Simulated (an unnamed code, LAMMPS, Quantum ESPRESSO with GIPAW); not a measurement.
# Melt-quench, DFT and GIPAW on a model thiosilicate glass, part 2 of 3

LAMMPS, the unnamed code and Quantum ESPRESSO with GIPAW; PBE.

So far. Step 1 (Making the glass): After the quench: O replaced by S; the volume is scaled by 1.9.

## (2) Relaxing the model (continued)

Level of this step: DFT, PBE-D3(BJ), plane waves, PAW, scalar-relativistic, relaxation; PAW set soft_1 (unnamed code).

Step by step (22 of 33):

```csv
step,energy less that of the first step (eV),largest force component (eV/Å),pressure (GPa),volume (Å³)
1,0.0000,4.8975,13.33,679.56
3,-10.5195,1.3849,-0.02,731.00
4,-11.8066,0.9205,-1.43,720.54
6,-13.0476,0.6627,-1.39,686.07
7,-13.4834,0.3471,-0.82,667.01
9,-14.3071,0.3499,-0.06,623.67
10,-14.5218,0.5416,0.04,614.77
12,-14.8335,0.2277,-0.18,606.04
13,-14.9460,0.2913,-0.30,600.21
15,-15.1670,0.2003,-0.15,593.11
16,-15.2524,0.1212,0.00,590.34
18,-15.3165,0.2044,0.13,584.18
19,-15.3456,0.1463,-0.03,581.39
21,-15.3946,0.2322,-0.21,577.91
22,-15.4075,0.1860,0.09,578.46
24,-15.4695,0.1854,-0.10,577.40
25,-15.5127,0.1161,-0.03,579.28
27,-15.5786,0.1378,0.05,583.43
28,-15.5831,0.2065,0.10,585.21
30,-15.5997,0.0740,-0.02,585.31
31,-15.5969,0.1253,-0.11,586.21
33*,-15.5990,0.0285,-0.02,585.52
```

Relaxation steps marked * repeat the geometry before them on a plane-wave basis chosen anew for their cell, so energy and pressure can jump there. Other such steps can lie between the rows shown. Relaxation steps 29, 31 were tried and not accepted.

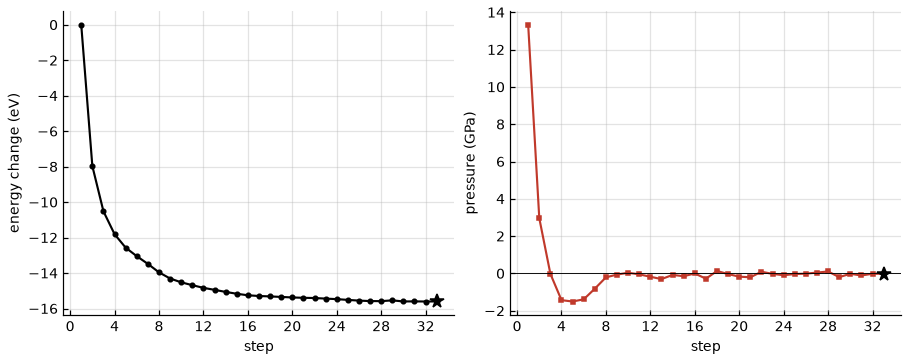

Energy and pressure along the relaxation. Stars mark steps on a basis chosen anew.

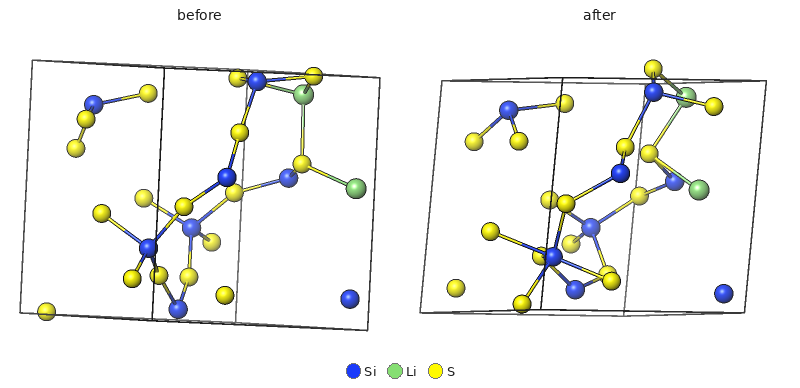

Before and after, at one scale. Bonds to atoms that aren't drawn are left out.

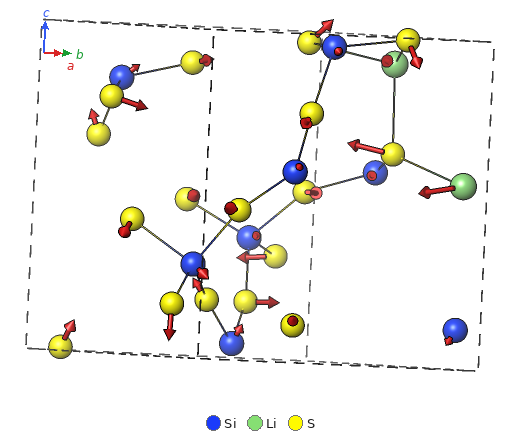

Displacements in the relaxation, scaled, measured against the changing cell; the longest in the cell stands for 1.88 Å. Bonds to atoms that aren't drawn are left out.

```csv
cell as run,before,after,change
a (Å),8.792,8.560,-2.6 %
b (Å),8.792,8.511,-3.2 %
c (Å),8.792,8.103,-7.8 %
α (°),90.00,87.27,-3.0 %
β (°),90.00,85.01,-5.5 %
γ (°),90.00,94.41,+4.9 %
volume (Å³/atom),25.17,21.69,-13.8 %
```

The atoms that moved most (Å, as changes of fractional coordinates times the final cell):

```csv
atom,dx,dy,dz,length
S22,-1.323,1.340,-0.034,1.883
Li9,-1.562,-0.678,-0.299,1.728
S17,-1.308,-0.893,0.287,1.609
S27,0.902,-0.104,-0.836,1.234
S13,-0.961,-0.764,-0.101,1.232
S19,0.727,-0.783,-0.543,1.198
S26,0.513,0.932,-0.312,1.109
S15,0.105,-0.108,-1.068,1.079
```

The relaxed structure:

```cif
data_structure
_symmetry_space_group_name_H-M 'P 1'
_symmetry_Int_Tables_number 1
_cell_length_a 8.5602
_cell_length_b 8.5108
_cell_length_c 8.1035
_cell_angle_alpha 87.273
_cell_angle_beta 85.009
_cell_angle_gamma 94.409
_cell_volume 585.52
loop_
_atom_site_label
_atom_site_type_symbol
_atom_site_fract_x
_atom_site_fract_y
_atom_site_fract_z
_atom_site_occupancy
Si1 Si 0.42916 0.49720 0.10080 1
Si2 Si 0.14841 0.71078 0.37496 1
Si3 Si 0.96156 0.35041 0.59239 1
Si4 Si 0.42373 0.93746 0.57341 1
Si5 Si 0.24047 0.19924 0.87236 1
Si6 Si 0.96422 0.91137 0.08185 1
Si7 Si 0.71215 0.20618 0.23457 1
Si8 Si 0.83745 0.54922 0.94694 1
Li9 Li 0.74869 0.86929 0.53085 1
Li10 Li 0.52142 0.89685 0.93402 1
S11 S 0.17206 0.48193 0.49040 1
S12 S 0.17642 0.06080 0.10489 1
S13 S 0.91494 0.75867 0.30842 1
S14 S 0.03970 0.16228 0.73939 1
S15 S 0.76859 0.04259 0.02794 1
S16 S 0.32115 0.71294 0.17015 1
S17 S 0.51164 0.74798 0.68887 1
S18 S 0.83119 0.17442 0.46127 1
S19 S 0.56827 0.97228 0.34197 1
S20 S 0.47158 0.28973 0.24213 1
S21 S 0.28340 0.44536 0.90444 1
S22 S 0.18171 0.91433 0.51355 1
S23 S 0.63677 0.65408 0.05142 1
S24 S 0.77595 0.47122 0.70961 1
S25 S 0.90529 0.38979 0.12950 1
S26 S 0.45211 0.13851 0.73505 1
S27 S 0.00314 0.75311 0.88534 1
```

## (3) Field gradients

Quadrupolar couplings follow from the ground-state density, with its shape near the nuclei restored by PAW, so they come from a single point.

This step: DFT, PBE, plane waves, PAW, scalar-relativistic, field gradients; PAW set soft_1, on the relaxed atoms.

input.yaml reads:

```yaml
crystal:
  lattice:
    - [8.54582086, -0.33292657, 0.3667819]
    - [-0.33292657, 8.50179235, 0.20509458]
    - [0.3667819, 0.20509458, 8.09259448]
  atoms:
    - { symbol: Si, position: [0.42915572, 0.49719505, 0.10080446] }
    - { symbol: Si, position: [0.14840897, 0.7107812, 0.37495582] }
[... 19 atom lines left out ...]
    - { symbol: S, position: [0.18170535, 0.91433155, 0.51354819] }
    - { symbol: S, position: [0.63676886, 0.65408336, 1.05142207] }
    - { symbol: S, position: [0.77595258, 0.47121603, 0.70961224] }
    - { symbol: S, position: [0.90528963, 0.38978995, 0.1294954] }
    - { symbol: S, position: [0.45210669, 0.13851172, 0.73504977] }
    - { symbol: S, position: [1.00313758, 0.75310883, 0.88533935] }
  symmetry: { detect: false }
kpoints:
  mp_grid: { grid: [2, 2, 2] }
scf:
  occupations: { method: fixed }
hamiltonian:
  xc: pbe
  pseudopotentials: { kind: paw, frozen_core: stored, paw: { folder: soft_1 } }
output:
  forces: true
  stress: true
  efg: { quadrupole_moments_barn: { Li: -0.0401, S: -0.0694 } }
  write_density: true
  write_potential: true
  elf: true
  volumetric_format: npy
```

Started as:

```console
dft run input.yaml --threads 4 --pin off --max-ram 16384MiB --backend cpu --events-out ev --progress --plain --runs-dir out
```

Numbers of over 12 decimals in the logs are rounded to 6 here.

The program printed:

```text
[... set-up, SCF cycles and energies left out ...]
--- PAW observables at the nuclei: V_zz in 10²¹ V/m², potentials from the cell's mean, atoms counted from 1 ---
  atom   1  Si V_zz =    +2.572874   η = 0.4794   by run symmetry: not_imposed
            electrostatic potential = -1354.251512 V   contact ρ = none
  atom   2  Si V_zz =    -1.323473   η = 0.2654   by run symmetry: not_imposed
            electrostatic potential = -1354.171533 V   contact ρ = none
  atom   3  Si V_zz =    +1.360263   η = 0.3816   by run symmetry: not_imposed
            electrostatic potential = -1354.191792 V   contact ρ = none
  atom   4  Si V_zz =    -3.023491   η = 0.7002   by run symmetry: not_imposed
            electrostatic potential = -1355.004112 V   contact ρ = none
  atom   5  Si V_zz =    +0.738666   η = 0.6797   by run symmetry: not_imposed
            electrostatic potential = -1354.197719 V   contact ρ = none
  atom   6  Si V_zz =    +1.005437   η = 0.1951   by run symmetry: not_imposed
            electrostatic potential = -1353.958490 V   contact ρ = none
  atom   7  Si V_zz =    +0.786258   η = 0.9410   by run symmetry: not_imposed
            electrostatic potential = -1353.649755 V   contact ρ = none
  atom   8  Si V_zz =    -1.643752   η = 0.4225   by run symmetry: not_imposed
            electrostatic potential = -1354.395043 V   contact ρ = none
  atom   9  Li V_zz =    -0.157031   η = 0.5493   by run symmetry: not_imposed   C_q = +0.1523 MHz
            electrostatic potential = -166.649249 V   contact ρ = none
  atom  10  Li V_zz =    +0.122472   η = 0.9768   by run symmetry: not_imposed   C_q = -0.1188 MHz
            electrostatic potential = -166.505025 V   contact ρ = none
  atom  11  S  V_zz =   -14.173452   η = 0.8126   by run symmetry: not_imposed   C_q = +23.7842 MHz
            electrostatic potential = -1630.183924 V   contact ρ = none
  atom  12  S  V_zz =   -14.693919   η = 0.8604   by run symmetry: not_imposed   C_q = +24.6576 MHz
            electrostatic potential = -1630.272188 V   contact ρ = none
  atom  13  S  V_zz =   -15.405336   η = 0.6563   by run symmetry: not_imposed   C_q = +25.8515 MHz
            electrostatic potential = -1630.106721 V   contact ρ = none
  atom  14  S  V_zz =   -13.879591   η = 0.9587   by run symmetry: not_imposed   C_q = +23.2911 MHz
            electrostatic potential = -1630.528384 V   contact ρ = none
  atom  15  S  V_zz =   -16.264307   η = 0.6364   by run symmetry: not_imposed   C_q = +27.2929 MHz
            electrostatic potential = -1630.441197 V   contact ρ = none
  atom  16  S  V_zz =   -14.228021   η = 0.8917   by run symmetry: not_imposed   C_q = +23.8758 MHz
            electrostatic potential = -1630.431510 V   contact ρ = none
  atom  17  S  V_zz =   +10.232492   η = 0.1926   by run symmetry: not_imposed   C_q = -17.1710 MHz
            electrostatic potential = -1631.856756 V   contact ρ = none
  atom  18  S  V_zz =   -14.132386   η = 0.9466   by run symmetry: not_imposed   C_q = +23.7153 MHz
            electrostatic potential = -1630.417656 V   contact ρ = none
  atom  19  S  V_zz =   +11.454104   η = 0.9125   by run symmetry: not_imposed   C_q = -19.2210 MHz
            electrostatic potential = -1631.133602 V   contact ρ = none
  atom  20  S  V_zz =   +14.106052   η = 0.9109   by run symmetry: not_imposed   C_q = -23.6711 MHz
            electrostatic potential = -1630.272814 V   contact ρ = none
  atom  21  S  V_zz =   -14.159001   η = 0.8280   by run symmetry: not_imposed   C_q = +23.7600 MHz
            electrostatic potential = -1630.434353 V   contact ρ = none
  atom  22  S  V_zz =   -13.105326   η = 0.8692   by run symmetry: not_imposed   C_q = +21.9918 MHz
            electrostatic potential = -1630.644809 V   contact ρ = none
  atom  23  S  V_zz =   -13.671932   η = 0.6754   by run symmetry: not_imposed   C_q = +22.9427 MHz
            electrostatic potential = -1630.486471 V   contact ρ = none
  atom  24  S  V_zz =   -14.038794   η = 0.7296   by run symmetry: not_imposed   C_q = +23.5583 MHz
            electrostatic potential = -1630.296845 V   contact ρ = none
  atom  25  S  V_zz =   -15.201123   η = 0.7517   by run symmetry: not_imposed   C_q = +25.5088 MHz
            electrostatic potential = -1630.754436 V   contact ρ = none
  atom  26  S  V_zz =   +12.319672   η = 0.9958   by run symmetry: not_imposed   C_q = -20.6735 MHz
            electrostatic potential = -1630.463647 V   contact ρ = none
  atom  27  S  V_zz =   -14.287063   η = 0.8217   by run symmetry: not_imposed   C_q = +23.9749 MHz
            electrostatic potential = -1630.351357 V   contact ρ = none
--- Band table (eV; the first three rows and the last of 8) ---
[...]
```

Wall time 10 s (4 threads of Arm Neoverse V2, shared host); peak memory 1.5 GiB.

The largest coupling is 27.3 MHz, on S15 (bridging Si-S-Si).

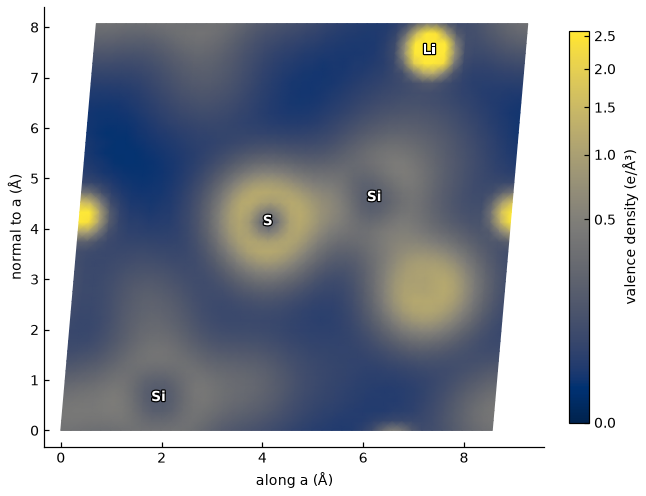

Valence density in the ac plane at fractional y = 0.914, with atoms of Si and Li and S within 0.2 Å of it. It is the smooth field of the valence electrons, not physical close to the nuclei. The map starts off the cell's origin, so that atoms lie inside it. The colour scale is stretched toward low values.

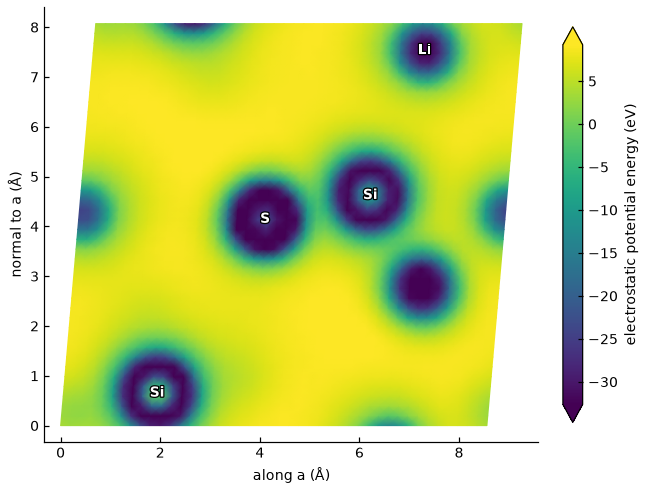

Electrostatic potential energy in the ac plane at fractional y = 0.914, with atoms of Si and Li and S within 0.2 Å of it. With pseudopotentials it is smooth inside the atoms' cores, unlike the true potential. The map starts off the cell's origin, so that atoms lie inside it.

## (4) Ground state in pw.x

The magnetic response is built on the occupied wave functions of its own program, converged tightly since errors pass straight into the currents.

A patched development version of Quantum ESPRESSO. The PAW files were made with ld1.x from the pslibrary 1.0.0 recipes, with GIPAW reconstruction switched on.

run_scf.py reads:

```
from ase import Atoms
from ase.calculators.espresso import Espresso, EspressoProfile

atoms = Atoms(
    ['Si', 'Si', 'Si', 'Si', 'Si', 'Si', 'Si', 'Si', 'Li', 'Li', 'S', 'S', 'S', 'S', 'S', 'S', 'S', 'S', 'S', 'S', 'S', 'S', 'S', 'S', 'S', 'S', 'S'],
    cell=[
        [8.54582086, -0.33292657, 0.36678190],
        [-0.33292657, 8.50179235, 0.20509458],
        [0.36678190, 0.20509458, 8.09259448],
    ],
    scaled_positions=[
        [0.42915572, 0.49719505, 0.10080446],
        [0.14840897, 0.71078120, 0.37495582],
        [0.96155941, 0.35041277, 0.59238996],
        [0.42373318, 0.93746169, 0.57341230],
        [0.24047002, 0.19923679, 0.87235920],
        [0.96421760, 0.91136802, 0.08185421],
        [0.71215394, 0.20617845, 0.23457369],
        [0.83745124, 0.54922294, 0.94693706],
        [0.74869105, 0.86929134, 0.53084540],
        [0.52141554, 0.89685437, 0.93401655],
        [0.17206010, 0.48192516, 0.49040082],
        [0.17641722, 0.06080284, 0.10489147],
        [-0.08506045, 0.75867023, 0.30842034],
        [0.03969708, 0.16228004, 0.73939392],
        [0.76859176, 0.04258568, 0.02793617],
        [0.32115465, 0.71293669, 0.17015006],
        [0.51164422, 0.74797863, 0.68886670],
        [0.83118580, 0.17441991, 0.46126907],
        [0.56827135, -0.02771966, 0.34196697],
        [0.47157634, 0.28973326, 0.24213169],
        [0.28340257, 0.44536316, 0.90443611],
        [0.18170535, 0.91433155, 0.51354819],
        [0.63676886, 0.65408336, 1.05142207],
        [0.77595258, 0.47121603, 0.70961224],
        [0.90528963, 0.38978995, 0.12949540],
        [0.45210669, 0.13851172, 0.73504977],
        [1.00313758, 0.75310883, 0.88533935],
    ],
    pbc=True,
)
atoms.calc = Espresso(
    profile=EspressoProfile(command='mpirun -np 4 pw.x -nk 2', pseudo_dir='./'),
    pseudopotentials={
        'Si': 'Si.pbe-n-kjpaw_psl.1.0.0-gipaw.UPF',
        'Li': 'Li.pbe-sl-kjpaw_psl.1.0.0-gipaw.UPF',
        'S': 'S.pbe-n-kjpaw_psl.1.0.0-gipaw.UPF',
    },
    input_data={
        'control': {'calculation': 'scf', 'prefix': 'x', 'outdir': './tmp/'},
        'system': {'ecutwfc': 50, 'ecutrho': 330, 'nbnd': 70, 'nosym': True},
        'electrons': {'conv_thr': 1.0e-09, 'mixing_beta': 0.7, 'electron_maxstep': 100},
    },
    kpts=(2, 2, 2),
    koffset=(1, 1, 1),
)
print('energy', atoms.get_potential_energy(), 'eV')
```

Started as:

```console
python run_scf.py
```

The program printed:

```text
Warning: card &CELL ignored
Warning: card &FCP ignored
Warning: card &RISM ignored

     bravais-lattice index     =            0
     lattice parameter (alat)  =      16.1764  a.u.
     unit-cell volume          =    3951.2545 (a.u.)^3
     number of atoms/cell      =           27
     number of atomic types    =            3
     number of electrons       =       140.00
     number of Kohn-Sham states=           70
     kinetic-energy cutoff     =      50.0000  Ry
     charge density cutoff     =     330.0000  Ry
     scf convergence threshold =      1.0E-09
     mixing beta               =       0.7000
     number of iterations used =            8  plain     mixing
     Exchange-correlation= SLA-PW-PBX-PBC
                           (   1   4   3   4   0   0   0)
[...]
Si                4.00    28.08500     Si( 1.00)
     Li                3.00     6.94000     Li( 1.00)
     S                 6.00    32.06000     S ( 1.00)

     No symmetry found
[...]
number of k points=     4
[...]
Dense  grid:   400125 G-vectors     FFT dimensions: (  96,  96,  90)

     Smooth grid:   188761 G-vectors     FFT dimensions: (  75,  75,  72)

     Initial potential from superposition of free atoms

     starting charge     139.9858, renormalised to     140.0000
     Starting wfcs are  110 randomized atomic wfcs

     Self-consistent Calculation

     iteration #  1     ecut=    50.00 Ry     beta= 0.70
     Davidson diagonalization with overlap
     ethr =  1.00E-02,  avg # of iterations =  2.0

     Threshold (ethr) on eigenvalues was too large:
     Diagonalizing with lowered threshold

     Davidson diagonalization with overlap
     ethr =  9.03E-04,  avg # of iterations =  2.0

     total energy              =   -1531.55057508 Ry
     estimated scf accuracy    <       1.19276939 Ry

     iteration #  2     ecut=    50.00 Ry     beta= 0.70
     Davidson diagonalization with overlap
     ethr =  8.52E-04,  avg # of iterations =  6.0

     total energy              =   -1531.79119535 Ry
     estimated scf accuracy    <       0.83187524 Ry

     iteration #  3     ecut=    50.00 Ry     beta= 0.70
     Davidson diagonalization with overlap
     ethr =  5.94E-04,  avg # of iterations =  3.8

     total energy              =   -1531.96971871 Ry
     estimated scf accuracy    <       0.06117000 Ry

     iteration #  4     ecut=    50.00 Ry     beta= 0.70
     Davidson diagonalization with overlap
     ethr =  4.37E-05,  avg # of iterations =  3.0

     total energy              =   -1531.99305856 Ry
     estimated scf accuracy    <       0.01080962 Ry

     iteration #  5     ecut=    50.00 Ry     beta= 0.70
     Davidson diagonalization with overlap
     ethr =  7.72E-06,  avg # of iterations =  3.8

     total energy              =   -1531.99539979 Ry
     estimated scf accuracy    <       0.00269451 Ry

     iteration #  6     ecut=    50.00 Ry     beta= 0.70
[...]
total energy              =   -1531.99600600 Ry
     estimated scf accuracy    <       0.00030827 Ry

[...]
total energy              =   -1531.99622554 Ry
[...]
iteration # 12     ecut=    50.00 Ry     beta= 0.70
     Davidson diagonalization with overlap
     ethr =  4.37E-11,  avg # of iterations =  5.2

     total energy              =   -1531.99622557 Ry
     estimated scf accuracy    <          5.9E-09 Ry

     iteration # 13     ecut=    50.00 Ry     beta= 0.70
     Davidson diagonalization with overlap
     ethr =  4.20E-12,  avg # of iterations =  5.0

     total energy              =   -1531.99622557 Ry
     estimated scf accuracy    <          2.5E-09 Ry

     iteration # 14     ecut=    50.00 Ry     beta= 0.70
     Davidson diagonalization with overlap
     ethr =  1.81E-12,  avg # of iterations =  2.0

     End of self-consistent calculation
     [one-electron energies left out]

!    total energy              =   -1531.99622557 Ry
     total all-electron energy =    -18244.482123 Ry
     estimated scf accuracy    <          4.5E-10 Ry

     The total energy is the sum of the following terms:
     one-electron contribution =     -44.02605519 Ry
     hartree contribution      =      84.37830784 Ry
     xc contribution           =    -143.77547741 Ry
     ewald contribution        =    -359.87985868 Ry
     one-center paw contrib.   =   -1068.69314213 Ry

     convergence has been achieved in  14 iterations
[...]
JOB DONE.
```

(Part 2 of 3 ends here.)

[Banner, clock, file and message-heading lines were taken out of the pw.x and gipaw.x logs.]

[Logs are printed without paths, hosts, clocks, repeated set-up lines and the standing remarks that a program may print on its own settings, such as how far it seeks lower states.]

[Hosts, paths, dates, database ids (printed as entryN), source tags and the programs' standing remarks are cut or masked in the printed files.]

[Where a shifted k mesh is named, it is that of the shielding runs; field gradients and relaxations by the unnamed code can have run on the unshifted mesh.]

[This study's Quantum ESPRESSO runs used a patched development version (8.0dev).]
